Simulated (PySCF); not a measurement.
# Geometry relaxation of Al₂H₃F₃

- system: Al₂H₃F₃
- method: PBE0-D3(BJ)/def2-SVPD geometry optimisation, gas phase (PySCF 2.14.0)

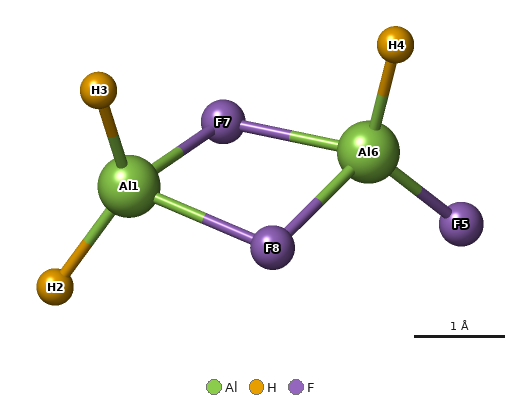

**Figure 1.** The starting structure (ball-and-stick view, seen at a tilt; atoms are numbered from 1 in the order of the input). Sticks mark near contacts.

Key numbers:

- outcome: converged
- total energy: −785.578894 hartree
- dipole moment: 1.73 D
- point group: Cs
- hardware: 1 CPU thread, shared host
- wall time: 63 s
- peak memory: 0.6 GiB

Input file:
```
{"job": {"xc": "PBE0", "basis": "def2-SVPD", "d3": "d3bj", "grid": 2, "kind": "geom", "shake": 0.01}, "charge": 0, "multiplicity": 1, "parts": [{"atoms": "0-3", "charge": 0, "multiplicity": 1}, {"atoms": "4-7", "charge": 0, "multiplicity": 1}]}
Al    -0.212156    -0.399247    -0.783123
H      0.264100    -0.781515    -2.173233
H      0.268547     0.675173     0.185689
H     -2.442391    -0.743082     1.767855
F     -3.450917    -2.674563    -0.001452
Al    -2.420968    -1.478151     0.470247
F     -0.651115    -1.873302     0.160790
F     -2.037088    -0.243480    -0.824788
```

The first line tells a small driver script what to run in PySCF; the rest is the geometry in Å.

Launched with:
```bash
OMP_NUM_THREADS=1 python <driver script> task.json out
```

Log:
```
step   0  E = -785.57088181  max force = 0.021750
step   1  E = -785.57696477  max force = 0.003692
step   2  E = -785.57738711  max force = 0.002780
step   3  E = -785.57787787  max force = 0.001715
step   4  E = -785.57812702  max force = 0.002107
step   5  E = -785.57851463  max force = 0.003761
step   6  E = -785.57874101  max force = 0.002867
step   7  E = -785.57884862  max force = 0.000913
step   8  E = -785.57887717  max force = 0.000396
step   9  E = -785.57888277  max force = 0.000631
step  10  E = -785.57888574  max force = 0.000632
step  11  E = -785.57888568  max force = 0.000739
step  12  E = -785.57889014  max force = 0.000487
step  13  E = -785.57889388  max force = 0.000237
optimisation converged
```

Trajectory as extended XYZ (Å, eV, eV/Å), 14 frames, from step=0 to step=13:
```
8
Properties=species:S:1:pos:R:3:forces:R:3 step=0 energy=-21376.47251
Al   -0.2122   -0.3992   -0.7831    0.0224   0.2266  -0.2750
H     0.2641   -0.7815   -2.1732    0.3680  -0.2268  -0.7890
H     0.2686    0.6752    0.1857    0.3728   0.5428   0.4923
H    -2.4424   -0.7431    1.7679   -0.2360   0.4861   1.1184
F    -3.4509   -2.6746   -0.0014   -0.3137  -0.4150  -0.2887
Al   -2.4210   -1.4782    0.4703    0.4906   0.0426  -0.6160
F    -0.6511   -1.8733    0.1608   -0.2026  -0.5630   0.3273
F    -2.0371   -0.2435   -0.8248   -0.5015  -0.0934   0.0307
8
Properties=species:S:1:pos:R:3:forces:R:3 step=1 energy=-21376.63804
Al   -0.2044   -0.3972   -0.8602   -0.1601  -0.1005   0.0580
H     0.2893   -0.8364   -2.2955   -0.0781  -0.0116   0.1219
H     0.3904    0.7093    0.1052   -0.0332  -0.1083  -0.0967
H    -2.5557   -0.7433    1.9271   -0.0884  -0.0831  -0.0297
F    -3.4248   -2.6660   -0.0403    0.0559   0.0792   0.0392
Al   -2.4224   -1.4603    0.5429   -0.0212  -0.0004  -0.0704
F    -0.6820   -1.8748    0.2051    0.1899   0.1364  -0.0460
F    -2.0726   -0.2498   -0.7821    0.1353   0.0885   0.0237
8
Properties=species:S:1:pos:R:3:forces:R:3 step=2 energy=-21376.64953
Al   -0.2041   -0.3960   -0.8595   -0.1430  -0.1221   0.0402
H     0.2713   -0.8540   -2.2859   -0.0325  -0.0252   0.0070
H     0.3982    0.7031    0.0939    0.0212  -0.0052  -0.0236
H    -2.5810   -0.7602    1.9297   -0.0603  -0.0447   0.0047
F    -3.4133   -2.6573   -0.0527    0.0225   0.0216  -0.0040
Al   -2.4175   -1.4547    0.5411    0.0093  -0.0030  -0.0647
F    -0.6707   -1.8646    0.2101    0.0919   0.1158  -0.0043
F    -2.0651   -0.2348   -0.7745    0.0907   0.0628   0.0445
8
Properties=species:S:1:pos:R:3:forces:R:3 step=3 energy=-21376.66288
Al   -0.2020   -0.3973   -0.8569    0.0008  -0.0600  -0.0328
H     0.2319   -0.8965   -2.2757    0.0072  -0.0272  -0.0882
H     0.4317    0.6987    0.0672    0.0701   0.0830   0.0275
H    -2.6479   -0.8032    1.9388   -0.0013   0.0138   0.0334
F    -3.3877   -2.6396   -0.0900   -0.0106  -0.0575  -0.0779
Al   -2.4111   -1.4432    0.5383    0.0107  -0.0117  -0.0137
F    -0.6509   -1.8384    0.2308   -0.0633   0.0393   0.0787
F    -2.0463   -0.1991   -0.7504   -0.0135   0.0202   0.0729
8
Properties=species:S:1:pos:R:3:forces:R:3 step=4 energy=-21376.66966
Al   -0.1982   -0.4002   -0.8533    0.1005   0.0150  -0.0743
H     0.2059   -0.9239   -2.2734    0.0036  -0.0212  -0.0737
H     0.4671    0.7010    0.0445    0.0620   0.0703   0.0157
H    -2.6992   -0.8347    1.9455    0.0275   0.0333   0.0279
F    -3.3688   -2.6309   -0.1257    0.0014  -0.0634  -0.0959
Al   -2.4120   -1.4373    0.5378   -0.0249  -0.0253   0.0191
F    -0.6437   -1.8183    0.2541   -0.1040  -0.0137   0.1083
F    -2.0333   -0.1742   -0.7274   -0.0660   0.0050   0.0728
8
Properties=species:S:1:pos:R:3:forces:R:3 step=5 energy=-21376.68021
Al   -0.1887   -0.4042   -0.8432    0.1934   0.1127  -0.1070
H     0.1570   -0.9706   -2.2675   -0.0138  -0.0116  -0.0114
H     0.5418    0.7080   -0.0028    0.0208   0.0123  -0.0140
H    -2.7952   -0.8934    1.9529    0.0565   0.0462   0.0062
F    -3.3265   -2.6197   -0.2051    0.0478  -0.0249  -0.0776
Al   -2.4204   -1.4302    0.5376   -0.0866  -0.0521   0.0440
F    -0.6389   -1.7789    0.3077   -0.0976  -0.0846   0.1185
F    -2.0113   -0.1295   -0.6775   -0.1205   0.0019   0.0414
8
Properties=species:S:1:pos:R:3:forces:R:3 step=6 energy=-21376.68637
Al   -0.1821   -0.4033   -0.8346    0.1474   0.1091  -0.0771
H     0.1197   -1.0021   -2.2586   -0.0199  -0.0047   0.0272
H     0.5934    0.7150   -0.0386   -0.0117  -0.0240  -0.0234
H    -2.8551   -0.9301    1.9535    0.0505   0.0377  -0.0090
F    -3.2858   -2.6173   -0.2674    0.0636   0.0142  -0.0309
Al   -2.4298   -1.4289    0.5375   -0.0882  -0.0542   0.0327
F    -0.6407   -1.7508    0.3505   -0.0408  -0.0883   0.0786
F    -2.0019   -0.1012   -0.6402   -0.1008   0.0102   0.0020
8
Properties=species:S:1:pos:R:3:forces:R:3 step=7 energy=-21376.68930
Al   -0.1814   -0.3998   -0.8324    0.0431   0.0469  -0.0220
H     0.0993   -1.0186   -2.2521   -0.0138   0.0005   0.0276
H     0.6104    0.7212   -0.0574   -0.0183  -0.0236  -0.0170
H    -2.8676   -0.9364    1.9541    0.0236   0.0202  -0.0113
F    -3.2597   -2.6222   -0.2935    0.0380   0.0188  -0.0013
Al   -2.4345   -1.4307    0.5388   -0.0467  -0.0314   0.0164
F    -0.6432   -1.7397    0.3708    0.0085  -0.0387   0.0235
F    -2.0055   -0.0924   -0.6261   -0.0344   0.0073  -0.0159
8
Properties=species:S:1:pos:R:3:forces:R:3 step=8 energy=-21376.69008
Al   -0.1845   -0.3974   -0.8351   -0.0204  -0.0021   0.0087
H     0.0934   -1.0231   -2.2508   -0.0054  -0.0005   0.0077
H     0.6040    0.7255   -0.0632   -0.0085  -0.0058  -0.0073
H    -2.8539   -0.9253    1.9556    0.0017   0.0073  -0.0058
F    -3.2519   -2.6290   -0.2896    0.0147   0.0085   0.0073
Al   -2.4337   -1.4328    0.5416   -0.0111  -0.0107   0.0067
F    -0.6427   -1.7400    0.3726    0.0181   0.0044  -0.0048
F    -2.0130   -0.0966   -0.6290    0.0107  -0.0011  -0.0125
8
Properties=species:S:1:pos:R:3:forces:R:3 step=9 energy=-21376.69023
Al   -0.1880   -0.3970   -0.8389   -0.0324  -0.0169   0.0128
H     0.0882   -1.0272   -2.2520   -0.0004  -0.0025  -0.0042
H     0.5979    0.7288   -0.0706   -0.0011   0.0053  -0.0024
H    -2.8450   -0.9167    1.9577   -0.0057   0.0026  -0.0013
F    -3.2471   -2.6339   -0.2805    0.0034  -0.0008   0.0071
Al   -2.4312   -1.4333    0.5454    0.0057   0.0004   0.0040
F    -0.6399   -1.7384    0.3733    0.0118   0.0156  -0.0087
F    -2.0171   -0.1010   -0.6322    0.0186  -0.0038  -0.0073
8
Properties=species:S:1:pos:R:3:forces:R:3 step=10 energy=-21376.69031
Al   -0.1970   -0.3978   -0.8504   -0.0325  -0.0305   0.0093
H     0.0722   -1.0414   -2.2575    0.0078  -0.0065  -0.0202
H     0.5856    0.7379   -0.0964    0.0096   0.0213   0.0038
H    -2.8280   -0.8970    1.9644   -0.0147  -0.0045   0.0066
F    -3.2340   -2.6457   -0.2540   -0.0158  -0.0171   0.0048
Al   -2.4237   -1.4327    0.5571    0.0318   0.0200  -0.0001
F    -0.6314   -1.7306    0.3775   -0.0054   0.0241  -0.0081
F    -2.0259   -0.1112   -0.6386    0.0191  -0.0067   0.0040
8
Properties=species:S:1:pos:R:3:forces:R:3 step=11 energy=-21376.69031
Al   -0.2046   -0.4005   -0.8617   -0.0135  -0.0249  -0.0016
H     0.0576   -1.0568   -2.2642    0.0104  -0.0083  -0.0215
H     0.5782    0.7454   -0.1238    0.0116   0.0236   0.0037
H    -2.8173   -0.8811    1.9718   -0.0148  -0.0067   0.0093
F    -3.2236   -2.6545   -0.2281   -0.0229  -0.0223   0.0025
Al   -2.4168   -1.4303    0.5687    0.0380   0.0269  -0.0024
F    -0.6238   -1.7216    0.3824   -0.0167   0.0184  -0.0014
F    -2.0319   -0.1192   -0.6430    0.0079  -0.0068   0.0115
8
Properties=species:S:1:pos:R:3:forces:R:3 step=12 energy=-21376.69043
Al   -0.2043   -0.4006   -0.8618   -0.0050  -0.0184  -0.0075
H     0.0586   -1.0567   -2.2651    0.0074  -0.0050  -0.0118
H     0.5791    0.7461   -0.1243    0.0060   0.0154  -0.0002
H    -2.8189   -0.8823    1.9723   -0.0113  -0.0064   0.0054
F    -3.2246   -2.6546   -0.2276   -0.0143  -0.0121   0.0071
Al   -2.4168   -1.4302    0.5689    0.0250   0.0172  -0.0037
F    -0.6240   -1.7212    0.3822   -0.0115   0.0125   0.0023
F    -2.0313   -0.1192   -0.6425    0.0037  -0.0031   0.0085
8
Properties=species:S:1:pos:R:3:forces:R:3 step=13 energy=-21376.69053
Al   -0.2039   -0.4006   -0.8620    0.0019  -0.0119  -0.0122
H     0.0600   -1.0565   -2.2660    0.0038  -0.0023  -0.0022
H     0.5804    0.7471   -0.1254    0.0000   0.0068  -0.0035
H    -2.8210   -0.8840    1.9730   -0.0070  -0.0053   0.0017
F    -3.2258   -2.6547   -0.2269   -0.0048  -0.0016   0.0112
Al   -2.4168   -1.4301    0.5692    0.0098   0.0066  -0.0050
F    -0.6243   -1.7207    0.3821   -0.0039   0.0064   0.0056
F    -2.0307   -0.1192   -0.6418    0.0002   0.0011   0.0043
```

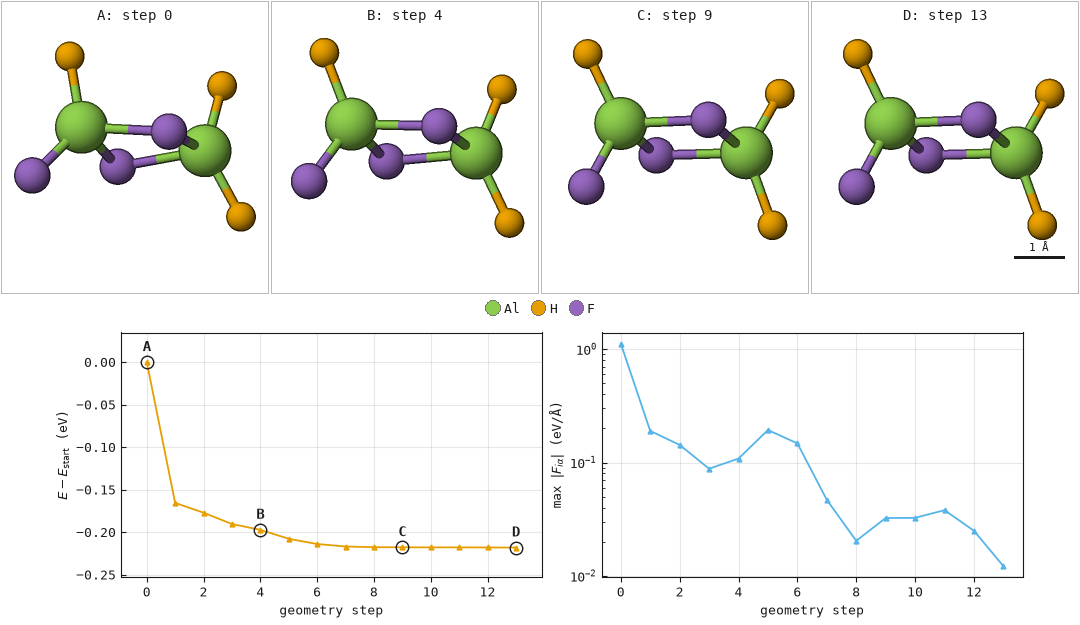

**Figure 2.** Frames of the relaxation (ball-and-stick view, seen at an oblique angle) above the curves, on which the letters mark them (steps are counted from 0).

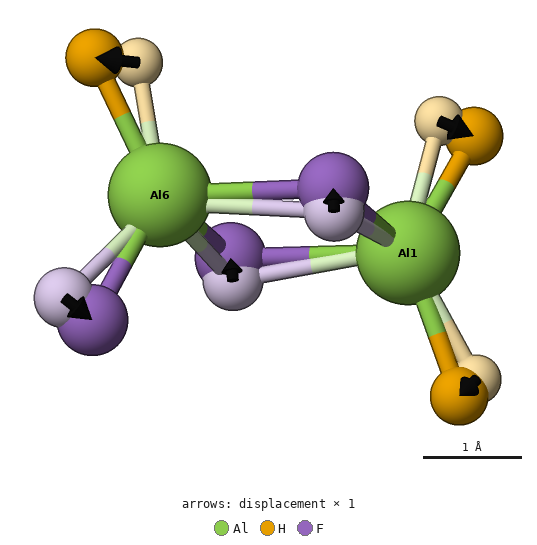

**Figure 3.** Start (faint) and end (solid) with the displacements as black arrows, at true length (ball-and-stick view, seen at an oblique angle). The two geometries are laid on each other by the best rigid fit. The energy falls by 0.218 eV in 13 geometry steps. Largest force component: 1.1 eV/Å at the start, 0.012 eV/Å at the end. H4 moves most after the best rigid fit: 0.49 Å. Largest moves by element: H 0.49 Å, F 0.37 Å, Al 0.08 Å. Among the contacts that change: H4–Al6 1.492 → 1.560 Å, Al1–F7 1.805 → 1.862 Å, Al1–H2 1.518 → 1.572 Å, Al1–F8 1.832 → 1.862 Å. Among the angles that change: H4–Al6–F7 105.4° → 113.7°, H4–Al6–F8 106.6° → 113.6°, F5–Al6–F8 114.7° → 108.2°. (Atoms are counted from 1 in the order of the input.)

Hardware used: one thread of Intel Xeon 6975P-C. The machine was shared with other jobs.
